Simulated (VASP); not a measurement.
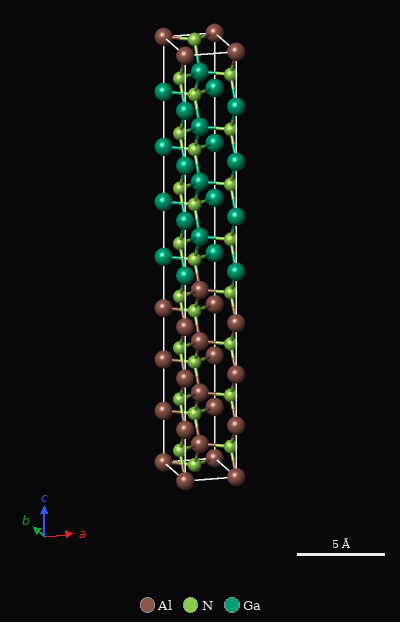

The structure as given in the input (ball-and-stick view of the cell of the calculation, seen slightly off an axis). An atom can appear more than once, as a periodic image.

## Geometry relaxation, with input and output: AlGaN₂ (part 1 of 7)

System: AlGaN₂ (interface cell, 32 atoms in the cell).
Method: Kohn-Sham DFT of a periodic cell, PBE, VASP PAW PBE potentials, recommended (VASP 6.6.1).

The run did not end well.

**INCAR**
```
PREC     = Accurate       # precision mode
ENCUT    = 600            # plane-wave cutoff, eV
EDIFF    = 1E-7           # SCF threshold, eV
ISMEAR   = 0              # smearing method
SIGMA    = 0.05           # smearing width, eV
LREAL    = False          # projectors in reciprocal space
LASPH    = True           # aspherical terms in the spheres
NELM     = 100            # most SCF steps
ALGO     = Fast           # electronic algorithm
ISIF     = 3              # what is computed and relaxed
LWAVE    = False          # write WAVECAR
LCHARG   = False          # write CHGCAR
GGA      = PE             # functional
IBRION   = 2              # ionic algorithm
NSW      = 40             # ionic steps
EDIFFG   = -0.02          # ionic threshold
LATTICE_CONSTRAINTS= .FALSE. .FALSE. .TRUE.
KPAR     = 8
```

**KPOINTS**
```
regular mesh
0
Gamma
  7 5 1
```

**POSCAR**
```
AlGaN2
1.0
    3.0886333127      0.0000000000      0.0000000000
    0.0000000000      4.3679871200      0.0000000000
    0.0000000000      0.0000000000     25.5906399968
Al N Ga
8 16 8
Direct
    0.0000000000      0.0000000000      0.0000000000
    0.5000000000      0.5000000000      0.0603469337
    0.0000000000      0.0000000000      0.1206938675
    0.5000000000      0.5000000000      0.1810408012
    0.0000000000      0.0000000000      0.2413877350
    0.5000000000      0.5000000000      0.3017346687
    0.0000000000      0.0000000000      0.3620816025
    0.5000000000      0.5000000000      0.4224285362
    0.0000000000      0.2500000000      0.0603469337
    0.5000000000      0.7500000000      0.0000000000
    0.0000000000      0.2500000000      0.1810408012
    0.5000000000      0.7500000000      0.1206938675
    0.0000000000      0.2500000000      0.3017346687
    0.5000000000      0.7500000000      0.2413877350
    0.0000000000      0.2500000000      0.4224285362
    0.5000000000      0.7500000000      0.3620816025
    0.0000000000      0.2500000000      0.5474285362
    0.5000000000      0.7500000000      0.4827754699
    0.0000000000      0.2500000000      0.6767346687
    0.5000000000      0.7500000000      0.6120816025
    0.0000000000      0.2500000000      0.8060408012
    0.5000000000      0.7500000000      0.7413877350
    0.0000000000      0.2500000000      0.9353469337
    0.5000000000      0.7500000000      0.8706938675
    0.0000000000      0.0000000000      0.4827754699
    0.5000000000      0.5000000000      0.5474285362
    0.0000000000      0.0000000000      0.6120816025
    0.5000000000      0.5000000000      0.6767346687
    0.0000000000      0.0000000000      0.7413877350
    0.5000000000      0.5000000000      0.8060408012
    0.0000000000      0.0000000000      0.8706938675
    0.5000000000      0.5000000000      0.9353469337
```

Machine: 8 threads of Intel Xeon (Granite Rapids), 160 GiB of memory available, shared host.

Launched with:
```bash
cat potpaw_PBE.64/Al/POTCAR potpaw_PBE.64/N/POTCAR potpaw_PBE.64/Ga_d/POTCAR > POTCAR
mpirun -np 8 vasp_std > vasp.out
```

**OSZICAR**
```
N       E                     dE             d eps       ncg     rms          rms(c)
DAV:   1     0.340501255011E+04    0.34050E+04   -0.88683E+04  3376   0.280E+03
DAV:   2     0.791096006369E+03   -0.26139E+04   -0.24314E+04  2976   0.893E+02
DAV:   3    -0.128568315439E+03   -0.91966E+03   -0.86207E+03  3956   0.313E+02
DAV:   4    -0.239968608363E+03   -0.11140E+03   -0.10910E+03  3384   0.118E+02
DAV:   5    -0.250507130809E+03   -0.10539E+02   -0.10473E+02  4616   0.385E+01    0.328E+01
RMM:   6    -0.212889196837E+03    0.37618E+02   -0.12827E+02  3673   0.277E+01    0.109E+01
RMM:   7    -0.215282507943E+03   -0.23933E+01   -0.41932E+01  4169   0.166E+01    0.804E+00
RMM:   8    -0.215046327354E+03    0.23618E+00   -0.34000E+00  3812   0.664E+00    0.270E+00
RMM:   9    -0.215099616462E+03   -0.53289E-01   -0.79570E-01  4347   0.311E+00    0.221E+00
RMM:  10    -0.215007669456E+03    0.91947E-01   -0.12021E+00  4047   0.295E+00    0.790E-01
RMM:  11    -0.215021171187E+03   -0.13502E-01   -0.21143E-01  4479   0.164E+00    0.817E-01
RMM:  12    -0.215004974909E+03    0.16196E-01   -0.45015E-02  4142   0.599E-01    0.227E-01
RMM:  13    -0.215004955349E+03    0.19560E-04   -0.13568E-02  4639   0.331E-01    0.748E-02
RMM:  14    -0.215005299050E+03   -0.34370E-03   -0.42572E-03  4547   0.163E-01    0.469E-02
RMM:  15    -0.215005370534E+03   -0.71484E-04   -0.10147E-03  4236   0.977E-02    0.147E-02
RMM:  16    -0.215005425254E+03   -0.54720E-04   -0.55923E-04  4403   0.532E-02    0.282E-02
RMM:  17    -0.215005443784E+03   -0.18530E-04   -0.16006E-04  4748   0.311E-02    0.305E-02
RMM:  18    -0.215005435928E+03    0.78560E-05   -0.89119E-05  4116   0.189E-02    0.279E-02
RMM:  19    -0.215005436920E+03   -0.99236E-06   -0.81998E-05  3975   0.242E-02    0.807E-03
RMM:  20    -0.215005438308E+03   -0.13878E-05   -0.16548E-05  4212   0.113E-02    0.731E-03
RMM:  21    -0.215005439107E+03   -0.79898E-06   -0.82549E-06  3322   0.518E-03    0.768E-03
RMM:  22    -0.215005439796E+03   -0.68910E-06   -0.34018E-06  3176   0.393E-03    0.872E-03
RMM:  23    -0.215005440050E+03   -0.25339E-06   -0.55495E-06  3713   0.599E-03    0.375E-03
RMM:  24    -0.215005441424E+03   -0.13739E-05   -0.38585E-06  3514   0.439E-03    0.707E-03
RMM:  25    -0.215005440878E+03    0.54606E-06   -0.51131E-07  2827   0.261E-03    0.616E-03
RMM:  26    -0.215005439964E+03    0.91320E-06   -0.17543E-06  3434   0.380E-03    0.347E-03
RMM:  27    -0.215005439813E+03    0.15099E-06   -0.38631E-07  2482   0.268E-03    0.230E-03
RMM:  28    -0.215005439582E+03    0.23171E-06   -0.31118E-07  2145   0.224E-03    0.121E-03
RMM:  29    -0.215005439533E+03    0.48509E-07   -0.10743E-07  1754   0.144E-03
   1 F= -.21500544E+03 E0= -.21500544E+03  d E =-.215005E+03
       N       E                     dE             d eps       ncg     rms          rms(c)
DAV:   1    -0.214622045711E+03    0.38339E+00   -0.10961E+02  3272   0.352E+01    0.180E+00
RMM:   2    -0.215086903913E+03   -0.46486E+00   -0.50598E+00  4168   0.106E+01    0.635E-01
RMM:   3    -0.215211758047E+03   -0.12485E+00   -0.13588E+00  4521   0.417E+00    0.697E-01
RMM:   4    -0.215224221278E+03   -0.12463E-01   -0.17991E-01  4693   0.159E+00    0.513E-01
RMM:   5    -0.215221453395E+03    0.27679E-02   -0.47002E-02  4458   0.709E-01    0.155E-01
RMM:   6    -0.215222454708E+03   -0.10013E-02   -0.14449E-02  4200   0.400E-01    0.163E-01
RMM:   7    -0.215222554497E+03   -0.99789E-04   -0.56968E-03  4378   0.209E-01    0.770E-02
RMM:   8    -0.215222641598E+03   -0.87100E-04   -0.11936E-03  4470   0.957E-02    0.550E-02
RMM:   9    -0.215222654312E+03   -0.12715E-04   -0.57685E-04  4116   0.598E-02    0.262E-02
RMM:  10    -0.215222659740E+03   -0.54273E-05   -0.16850E-04  4529   0.345E-02    0.561E-03
RMM:  11    -0.215222667767E+03   -0.80268E-05   -0.86259E-05  4391   0.174E-02    0.632E-03
RMM:  12    -0.215222669418E+03   -0.16515E-05   -0.25511E-05  4047   0.113E-02    0.161E-03
RMM:  13    -0.215222670673E+03   -0.12553E-05   -0.13455E-05  3465   0.622E-03    0.104E-03
RMM:  14    -0.215222671080E+03   -0.40652E-06   -0.43728E-06  2991   0.442E-03    0.112E-03
RMM:  15    -0.215222671349E+03   -0.26905E-06   -0.25141E-06  2779   0.275E-03    0.519E-04
RMM:  16    -0.215222671437E+03   -0.87803E-07   -0.87739E-07  2530   0.196E-03
   2 F= -.21522267E+03 E0= -.21522267E+03  d E =-.217232E+00
       N       E                     dE             d eps       ncg     rms          rms(c)
DAV:   1    -0.215216915351E+03    0.57560E-02   -0.58457E+00  3336   0.805E+00    0.321E-01
RMM:   2    -0.215237988441E+03   -0.21073E-01   -0.22822E-01  4158   0.215E+00    0.139E-01
RMM:   3    -0.215243460797E+03   -0.54724E-02   -0.59774E-02  4427   0.853E-01    0.130E-01
RMM:   4    -0.215243832498E+03   -0.37170E-03   -0.74205E-03  4641   0.326E-01    0.623E-02
RMM:   5    -0.215243860556E+03   -0.28058E-04   -0.20396E-03  4364   0.141E-01    0.299E-02
RMM:   6    -0.215243894219E+03   -0.33663E-04   -0.47498E-04  4700   0.709E-02    0.172E-02
RMM:   7    -0.215243910521E+03   -0.16302E-04   -0.18489E-04  4432   0.341E-02    0.124E-02
RMM:   8    -0.215243911923E+03   -0.14014E-05   -0.46554E-05  4525   0.188E-02    0.301E-03
RMM:   9    -0.215243913800E+03   -0.18770E-05   -0.20312E-05  4237   0.988E-03    0.169E-03
RMM:  10    -0.215243914358E+03   -0.55858E-06   -0.59740E-06  3477   0.575E-03    0.941E-04
RMM:  11    -0.215243914660E+03   -0.30219E-06   -0.31137E-06  3049   0.360E-03    0.415E-04
RMM:  12    -0.215243914750E+03   -0.89833E-07   -0.10255E-06  2736   0.238E-03    0.385E-04
RMM:  13    -0.215243914798E+03   -0.47563E-07   -0.53929E-07  2465   0.158E-03
   3 F= -.21524391E+03 E0= -.21524391E+03  d E =-.238475E+00
       N       E                     dE             d eps       ncg     rms          rms(c)
DAV:   1    -0.215245850910E+03   -0.19362E-02   -0.67916E+00  3512   0.102E+01    0.101E+00
RMM:   2    -0.215258166949E+03   -0.12316E-01   -0.40134E-01  4070   0.317E+00    0.506E-01
RMM:   3    -0.215256833972E+03    0.13330E-02   -0.84538E-02  4254   0.116E+00    0.206E-01
RMM:   4    -0.215257222634E+03   -0.38866E-03   -0.14480E-02  4523   0.468E-01    0.123E-01
RMM:   5    -0.215257209442E+03    0.13192E-04   -0.33532E-03  4616   0.188E-01    0.340E-02
RMM:   6    -0.215257225434E+03   -0.15991E-04   -0.58088E-04  4320   0.858E-02    0.212E-02
RMM:   7    -0.215257243378E+03   -0.17944E-04   -0.22266E-04  4694   0.426E-02    0.125E-02
RMM:   8    -0.215257244891E+03   -0.15133E-05   -0.48607E-05  4332   0.205E-02    0.550E-03
RMM:   9    -0.215257247088E+03   -0.21964E-05   -0.24827E-05  4199   0.123E-02    0.416E-03
RMM:  10    -0.215257247097E+03   -0.89640E-08   -0.75658E-06  3932   0.796E-03    0.125E-03
RMM:  11    -0.215257247440E+03   -0.34317E-06   -0.32085E-06  3194   0.413E-03    0.871E-04
RMM:  12    -0.215257247555E+03   -0.11481E-06   -0.95666E-07  2707   0.279E-03    0.398E-04
RMM:  13    -0.215257247621E+03   -0.65887E-07   -0.53289E-07  2469   0.182E-03
   4 F= -.21525725E+03 E0= -.21525725E+03  d E =-.133328E-01
       N       E                     dE             d eps       ncg     rms          rms(c)
DAV:   1    -0.215259293948E+03   -0.20464E-02   -0.61245E-01  3656   0.300E+00    0.306E-01
RMM:   2    -0.215260263544E+03   -0.96960E-03   -0.35100E-02  4089   0.940E-01    0.152E-01
RMM:   3    -0.215260182660E+03    0.80883E-04   -0.79008E-03  4229   0.348E-01    0.630E-02
RMM:   4    -0.215260231449E+03   -0.48789E-04   -0.13980E-03  4486   0.146E-01    0.390E-02
RMM:   5    -0.215260233646E+03   -0.21967E-05   -0.33340E-04  4599   0.589E-02    0.108E-02
RMM:   6    -0.215260234798E+03   -0.11526E-05   -0.53543E-05  4339   0.257E-02    0.677E-03
RMM:   7    -0.215260236570E+03   -0.17718E-05   -0.20925E-05  4584   0.131E-02    0.416E-03
RMM:   8    -0.215260236550E+03    0.19834E-07   -0.46051E-06  3963   0.696E-03    0.172E-03
RMM:   9    -0.215260236729E+03   -0.17859E-06   -0.24412E-06  3329   0.396E-03    0.153E-03
RMM:  10    -0.215260236731E+03   -0.16989E-08   -0.75914E-07  2914   0.311E-03
   5 F= -.21526024E+03 E0= -.21526024E+03  d E =-.163219E-01
       N       E                     dE             d eps       ncg     rms          rms(c)
DAV:   1    -0.215263374345E+03   -0.31376E-02   -0.12566E+00  3344   0.437E+00    0.424E-01
RMM:   2    -0.215266155169E+03   -0.27808E-02   -0.68652E-02  4127   0.139E+00    0.216E-01
RMM:   3    -0.215266681799E+03   -0.52663E-03   -0.19069E-02  4345   0.545E-01    0.767E-02
RMM:   4    -0.215266893751E+03   -0.21195E-03   -0.36255E-03  4520   0.234E-01    0.521E-02
RMM:   5    -0.215266914705E+03   -0.20954E-04   -0.83669E-04  4574   0.988E-02    0.170E-02
RMM:   6    -0.215266923615E+03   -0.89101E-05   -0.14183E-04  4508   0.447E-02    0.126E-02
RMM:   7    -0.215266926532E+03   -0.29171E-05   -0.51033E-05  4615   0.225E-02    0.529E-03
RMM:   8    -0.215266926954E+03   -0.42184E-06   -0.12665E-05  4326   0.116E-02    0.262E-03
RMM:   9    -0.215266927309E+03   -0.35491E-06   -0.44826E-06  4037   0.621E-03    0.171E-03
RMM:  10    -0.215266927387E+03   -0.78340E-07   -0.16516E-06  3342   0.373E-03    0.793E-04
RMM:  11    -0.215266927476E+03   -0.89436E-07   -0.73490E-07  2512   0.238E-03
   6 F= -.21526693E+03 E0= -.21526693E+03  d E =-.669075E-02
       N       E                     dE             d eps       ncg     rms          rms(c)
DAV:   1    -0.215267016513E+03   -0.89126E-04   -0.19147E-01  3496   0.171E+00    0.166E-01
RMM:   2    -0.215267430323E+03   -0.41381E-03   -0.10321E-02  4158   0.537E-01    0.842E-02
RMM:   3    -0.215267506124E+03   -0.75801E-04   -0.28593E-03  4361   0.209E-01    0.303E-02
RMM:   4    -0.215267533662E+03   -0.27537E-04   -0.51271E-04  4512   0.888E-02    0.207E-02
RMM:   5    -0.215267535756E+03   -0.20943E-05   -0.12383E-04  4533   0.382E-02    0.666E-03
RMM:   6    -0.215267537014E+03   -0.12583E-05   -0.22283E-05  4522   0.178E-02    0.495E-03
RMM:   7    -0.215267537371E+03   -0.35639E-06   -0.79808E-06  4417   0.889E-03    0.208E-03
RMM:   8    -0.215267537447E+03   -0.76241E-07   -0.19945E-06  3675   0.477E-03    0.101E-03
RMM:   9    -0.215267537511E+03   -0.64465E-07   -0.79430E-07  2593   0.262E-03
   7 F= -.21526754E+03 E0= -.21526754E+03  d E =-.730078E-02
       N       E                     dE             d eps       ncg     rms          rms(c)
DAV:   1    -0.215267196188E+03    0.34126E-03   -0.16589E+00  3088   0.435E+00    0.251E-01
RMM:   2    -0.215271277985E+03   -0.40818E-02   -0.53282E-02  4102   0.113E+00    0.121E-01
RMM:   3    -0.215272398865E+03   -0.11209E-02   -0.15756E-02  4543   0.458E-01    0.605E-02
RMM:   4    -0.215272549668E+03   -0.15080E-03   -0.21364E-03  4553   0.180E-01    0.418E-02
RMM:   5    -0.215272549847E+03   -0.17866E-06   -0.48755E-04  4501   0.786E-02    0.119E-02
RMM:   6    -0.215272558352E+03   -0.85050E-05   -0.10836E-04  4622   0.370E-02    0.878E-03
RMM:   7    -0.215272560795E+03   -0.24430E-05   -0.32946E-05  4579   0.184E-02    0.455E-03
RMM:   8    -0.215272561385E+03   -0.59044E-06   -0.95040E-06  4417   0.948E-03    0.146E-03
RMM:   9    -0.215272561716E+03   -0.33055E-06   -0.34458E-06  3480   0.487E-03    0.101E-03
RMM:  10    -0.215272561783E+03   -0.67044E-07   -0.11551E-06  2770   0.300E-03    0.392E-04
RMM:  11    -0.215272561826E+03   -0.43401E-07   -0.54033E-07  2527   0.186E-03
   8 F= -.21527256E+03 E0= -.21527256E+03  d E =-.502431E-02
       N       E                     dE             d eps       ncg     rms          rms(c)
DAV:   1    -0.215269632492E+03    0.29293E-02   -0.13539E+00  3104   0.393E+00    0.226E-01
RMM:   2    -0.215272969698E+03   -0.33372E-02   -0.43508E-02  4102   0.102E+00    0.109E-01
RMM:   3    -0.215273879270E+03   -0.90957E-03   -0.12822E-02  4544   0.413E-01    0.544E-02
RMM:   4    -0.215274004193E+03   -0.12492E-03   -0.17546E-03  4556   0.163E-01    0.374E-02
RMM:   5    -0.215274004893E+03   -0.69941E-06   -0.39456E-04  4490   0.706E-02    0.107E-02
RMM:   6    -0.215274011976E+03   -0.70828E-05   -0.88589E-05  4636   0.332E-02    0.793E-03
RMM:   7    -0.215274013950E+03   -0.19744E-05   -0.26472E-05  4544   0.164E-02    0.401E-03
RMM:   8    -0.215274014438E+03   -0.48840E-06   -0.77711E-06  4315   0.855E-03    0.132E-03
RMM:   9    -0.215274014717E+03   -0.27830E-06   -0.28488E-06  3330   0.449E-03    0.915E-04
RMM:  10    -0.215274014768E+03   -0.50943E-07   -0.94902E-07  2676   0.274E-03
   9 F= -.21527401E+03 E0= -.21527401E+03  d E =-.647726E-02
       N       E                     dE             d eps       ncg     rms          rms(c)
DAV:   1    -0.215274239168E+03   -0.22445E-03   -0.91949E-01  3128   0.324E+00    0.168E-01
RMM:   2    -0.215276723495E+03   -0.24843E-02   -0.30004E-02  4174   0.829E-01    0.798E-02
RMM:   3    -0.215277433733E+03   -0.71024E-03   -0.88068E-03  4531   0.331E-01    0.441E-02
RMM:   4    -0.215277528665E+03   -0.94932E-04   -0.12216E-03  4626   0.132E-01    0.299E-02
RMM:   5    -0.215277533676E+03   -0.50108E-05   -0.27603E-04  4327   0.569E-02    0.805E-03
RMM:   6    -0.215277539924E+03   -0.62476E-05   -0.70370E-05  4679   0.280E-02    0.634E-03
RMM:   7    -0.215277541777E+03   -0.18532E-05   -0.19866E-05  4466   0.128E-02    0.347E-03
RMM:   8    -0.215277542112E+03   -0.33512E-06   -0.55710E-06  3996   0.690E-03    0.107E-03
RMM:   9    -0.215277542335E+03   -0.22328E-06   -0.22108E-06  3092   0.378E-03    0.853E-04
RMM:  10    -0.215277542374E+03   -0.39119E-07   -0.73889E-07  2676   0.240E-03
  10 F= -.21527754E+03 E0= -.21527754E+03  d E =-.352761E-02
       N       E                     dE             d eps       ncg     rms          rms(c)
DAV:   1    -0.215270015623E+03    0.75267E-02   -0.27446E+00  3072   0.559E+00    0.293E-01
RMM:   2    -0.215277383666E+03   -0.73680E-02   -0.89459E-02  4147   0.144E+00    0.138E-01
RMM:   3    -0.215279598882E+03   -0.22152E-02   -0.27218E-02  4554   0.583E-01    0.771E-02
RMM:   4    -0.215279895035E+03   -0.29615E-03   -0.37509E-03  4643   0.232E-01    0.537E-02
RMM:   5    -0.215279904855E+03   -0.98201E-05   -0.83321E-04  4313   0.997E-02    0.144E-02
RMM:   6    -0.215279923361E+03   -0.18506E-04   -0.21619E-04  4678   0.498E-02    0.109E-02
RMM:   7    -0.215279928796E+03   -0.54350E-05   -0.59939E-05  4504   0.224E-02    0.623E-03
RMM:   8    -0.215279929732E+03   -0.93594E-06   -0.16542E-05  4455   0.119E-02    0.176E-03
RMM:   9    -0.215279930365E+03   -0.63305E-06   -0.63991E-06  3717   0.597E-03    0.148E-03
RMM:  10    -0.215279930510E+03   -0.14455E-06   -0.20986E-06  3049   0.372E-03    0.571E-04
RMM:  11    -0.215279930587E+03   -0.77071E-07   -0.10387E-06  2642   0.225E-03    0.413E-04
RMM:  12    -0.215279930607E+03   -0.20551E-07   -0.34730E-07  2357   0.168E-03
  11 F= -.21527993E+03 E0= -.21527993E+03  d E =-.591584E-02
       N       E                     dE             d eps       ncg     rms          rms(c)
DAV:   1    -0.215279166516E+03    0.76407E-03   -0.11527E+00  3160   0.357E+00    0.156E-01
RMM:   2    -0.215282243327E+03   -0.30768E-02   -0.33984E-02  4088   0.849E-01    0.723E-02
RMM:   3    -0.215282998401E+03   -0.75507E-03   -0.88360E-03  4433   0.343E-01    0.478E-02
RMM:   4    -0.215283063614E+03   -0.65213E-04   -0.12368E-03  4605   0.133E-01    0.228E-02
RMM:   5    -0.215283070537E+03   -0.69235E-05   -0.24352E-04  4265   0.540E-02    0.803E-03
RMM:   6    -0.215283076126E+03   -0.55889E-05   -0.65669E-05  4753   0.265E-02    0.582E-03
RMM:   7    -0.215283077529E+03   -0.14033E-05   -0.17773E-05  4404   0.117E-02    0.274E-03
RMM:   8    -0.215283077908E+03   -0.37875E-06   -0.55165E-06  3958   0.652E-03    0.106E-03
RMM:   9    -0.215283078131E+03   -0.22326E-06   -0.22408E-06  3087   0.367E-03    0.801E-04
RMM:  10    -0.215283078210E+03   -0.78151E-07   -0.72980E-07  2637   0.240E-03
  12 F= -.21528308E+03 E0= -.21528308E+03  d E =-.314760E-02
       N       E                     dE             d eps       ncg     rms          rms(c)
DAV:   1    -0.215277477389E+03    0.56007E-02   -0.21445E+00  3064   0.488E+00    0.213E-01
RMM:   2    -0.215283212236E+03   -0.57348E-02   -0.63341E-02  4059   0.117E+00    0.987E-02
RMM:   3    -0.215284667201E+03   -0.14550E-02   -0.16945E-02  4437   0.475E-01    0.654E-02
RMM:   4    -0.215284797553E+03   -0.13035E-03   -0.23482E-03  4580   0.184E-01    0.318E-02
RMM:   5    -0.215284809426E+03   -0.11873E-04   -0.46199E-04  4268   0.749E-02    0.109E-02
RMM:   6    -0.215284820085E+03   -0.10658E-04   -0.12451E-04  4743   0.368E-02    0.798E-03
RMM:   7    -0.215284822771E+03   -0.26867E-05   -0.33311E-05  4437   0.160E-02    0.382E-03
RMM:   8    -0.215284823468E+03   -0.69714E-06   -0.10281E-05  4309   0.893E-03    0.141E-03
RMM:   9    -0.215284823880E+03   -0.41123E-06   -0.41334E-06  3351   0.481E-03    0.109E-03
```

Timing: the PBE cell relaxation behind this (32 atoms in its input) was stopped at its time limit after 28 min of wall time on 8 MPI ranks of Intel Xeon 6975P-C (Granite Rapids). The machine was shared with other jobs, which can slow a run.
